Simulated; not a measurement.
A series of calculations on CH$_{6}$BFSi

## 1. Relaxation

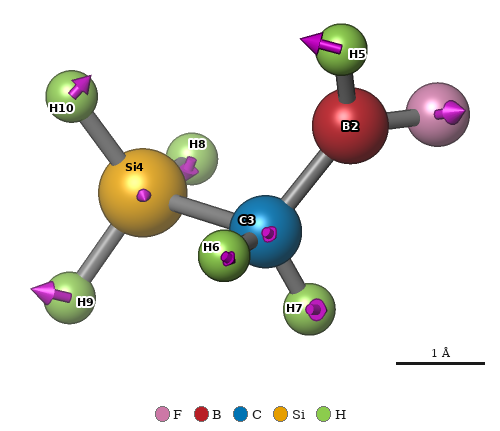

This is a relaxation of CH6BFSi. The starting structure is drawn; purple arrows show the displacements, magnified 5 times. The two geometries are superimposed by the best rigid fit.

The picture is a ball-and-stick view, seen at a tilt.

The run was meant to prepare an end point of a later path (torsion) calculation, from a guessed geometry; whether the relaxed structure still is that end point isn't judged here.

Level of theory: RKS PBE0-D4/6-31G*. Set-up: no spin polarisation; force threshold 0.015 eV/Å; at most 40 steps.

### What happened in the run?

Over 7 accepted moves (9 points after the start) the energy falls by 1.00 kcal/mol. Largest force component: 0.87 eV/Å at the start, 0.007 eV/Å at the end. The line search rejected the trial steps at points 3, 7 of the run, counted from 0. An H atom moves most after the best rigid fit: 0.10 Å. By element the largest moves are H 0.10 Å, F 0.10 Å, C 0.04 Å, Si 0.03 Å. B stays in place. Near-neighbour distances that change, for instance: H–Si 1.463 → 1.489 Å, B–H 1.177 → 1.202 Å, C–Si 1.917 → 1.895 Å, C–H 1.089 → 1.097 Å. Among the angles between lasting bonds that change: C–Si–H 107.1° → 110.2°. The run took 77 s on 1 thread of AMD EPYC (Zen 3), with other jobs on the host, peak memory 0.16 GiB.

## 2. Relaxation

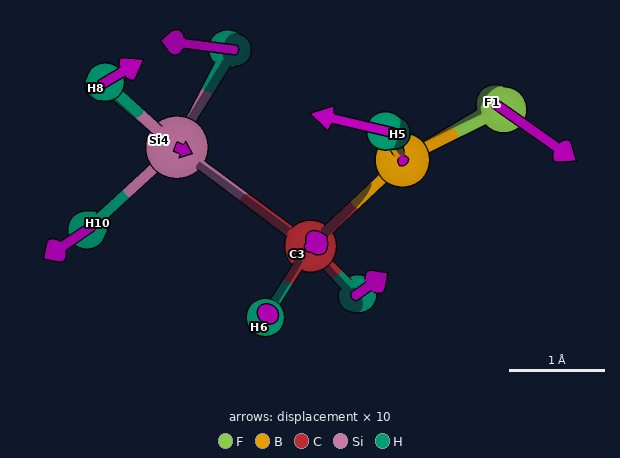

This is a relaxation of CH₆BFSi. The starting structure is drawn faded, the final one solid; purple arrows show the displacements, 10 times their true length. The two geometries are superimposed by the best rigid fit.

The picture is a ball-and-stick view, seen at a tilt.

The run was meant to prepare an end point of a later path (torsion) calculation, from a guessed geometry; whether the relaxed structure still is that end point isn't judged here.

All numbers below come from RKS PBE0-D4/6-31G*.

Input
```yaml
crystal:
  periodic: [false, false, false]
  atoms:
    - { symbol: F, position_ang: [-2.36964, -0.0866, 0.28763] }
    - { symbol: B, position_ang: [-1.24187, 0.27, 0.88124] }
    - { symbol: C, position_ang: [-0.06617, 0.79416, 0.01689] }
    - { symbol: Si, position_ang: [0.96683, -0.69447, -0.60937] }
    - { symbol: H, position_ang: [-1.20355, 0.10773, 2.04619] }
    - { symbol: H, position_ang: [0.60638, 1.45184, 0.56343] }
    - { symbol: H, position_ang: [-0.41358, 1.32577, -0.86814] }
    - { symbol: H, position_ang: [1.56926, -1.41413, 0.51311] }
    - { symbol: H, position_ang: [0.05055, -1.58183, -1.33251] }
    - { symbol: H, position_ang: [2.01562, -0.22417, -1.5177] }
basis:
  gaussian: { orbitals: "6-31G*" }
hamiltonian:
  xc: pbe0
  dispersion: d4
relax:
  f_tol: 0.015
  max_steps: 40
```

Run as
```bash
dft run input.yaml --threads 1 --pin off --max-ram 2048MiB --backend cpu --events-out ev --progress --plain --runs-dir out
```

**What did the optimiser do to the structure, and how much energy did it gain?**

After 7 geometry steps the energy has fallen by 4.28 kJ/mol. The largest force component goes from 0.72 to 0.01 eV/Å. The largest move after the best rigid fit is that of F1, 0.13 Å. By element the largest moves are F 0.13 Å, H 0.12 Å, C 0.04 Å, Si 0.02 Å, B 0.01 Å. Some distances before and after: B2–H5 1.177 → 1.202 Å, Si4–H10 1.465 → 1.490 Å, Si4–H9 1.466 → 1.489 Å, C3–Si4 1.917 → 1.895 Å. Bond angles that change, for instance: C3–Si4–H9 107.1° → 110.7°.

## 3. Path

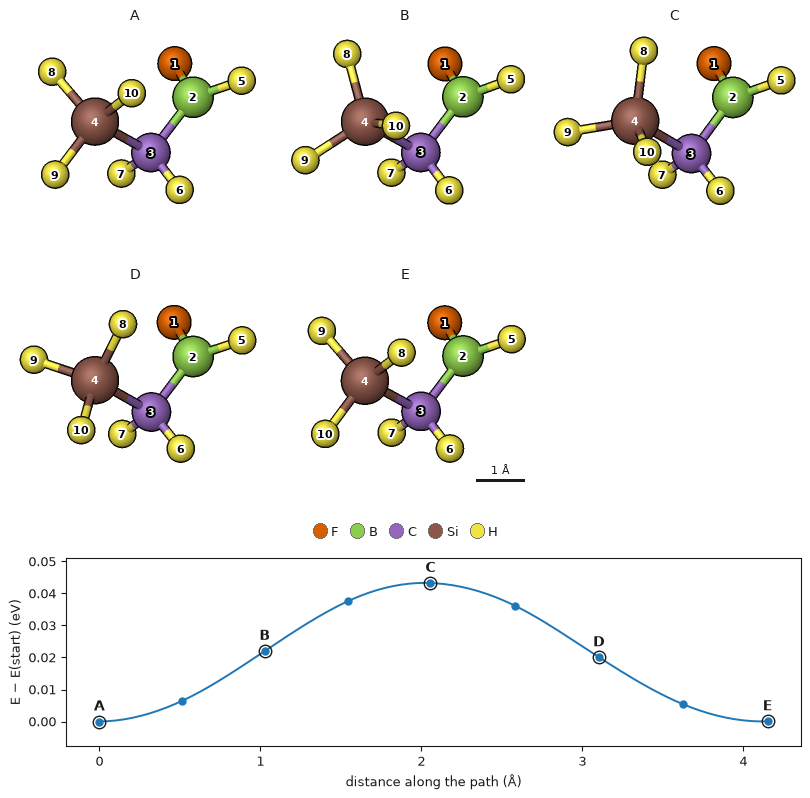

A search for the minimum-energy path of CH$_{6}$BFSi by the nudged elastic band. Images are numbered from 0 (start) to 8 (end). Frames A to E are images 0, 2, 4, 6, 8. A ball-and-stick model, seen from a free direction.

Level of theory: RKS PBE0-D4/6-31G*. Settings: 7 movable images; climbing image; force threshold 0.05 eV/Å; iteration limit 31; starting path by image-dependent pair potential.

Q: What happens along the path, and what is the barrier?

A: The two ends have the same energy, and the highest point, image 4, lies 0.043 eV above the start. The motion is a rotation about the C3–Si4 bond by about 120°. No bond forms or breaks between the ends. The band converged in 5 iterations, with a climbing image at the top. At the top, the vibrational analysis gives one imaginary mode (121i cm⁻¹), as a transition state must have.

Cost: 4.6 min on 1 thread of AMD EPYC (Zen 3), with other jobs on the host, peak memory 0.16 GiB.
